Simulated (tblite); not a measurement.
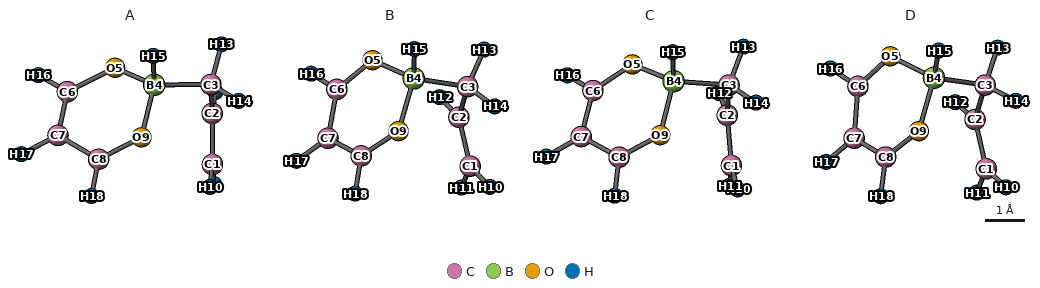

4 geometries from one relaxation of C$_{6}$H$_{9}$BO$_{2}$, in shuffled order. The picture is a ball-and-stick view, seen at a tilt.

Level of theory: tblite 0.8.0, GFN2-xTB geometry optimisation, gas phase. 

> Put them in the order of the run, from the start to the converged end.

A, C, B, D. They are steps 0, 28, 45, 98, at +17.6 kcal/mol, +1.74 kcal/mol, +0.51 kcal/mol relative to the last. Over 98 geometry steps the energy falls by 17.6 kcal/mol. H12 moves most after the best rigid fit: 1.11 Å. Largest moves by element: H 1.11 Å, C 0.57 Å, O 0.51 Å, B 0.31 Å. Some distances before and after: O5–C6 1.399 → 1.262 Å, C7–C8 1.475 → 1.392 Å, C6–C7 1.336 → 1.388 Å, B4–O9 1.500 → 1.536 Å. Among the angles between lasting bonds that change: C3–B4–H15 109.3° → 115.9°, O5–C6–C7 120.6° → 125.0°, O9–C8–H18 119.7° → 115.5°. Groups turn about B4–O5 by about 40°, B4–O9 by about 35°, C2–C3 by about 25°.

The GFN2-xTB geometry optimisation behind this (18 atoms in its input) took 2 s (wall time) on one thread of Intel Xeon at 2.5 GHz, with a peak memory of 0.18 GiB. The host was shared with other jobs, which can slow a run.
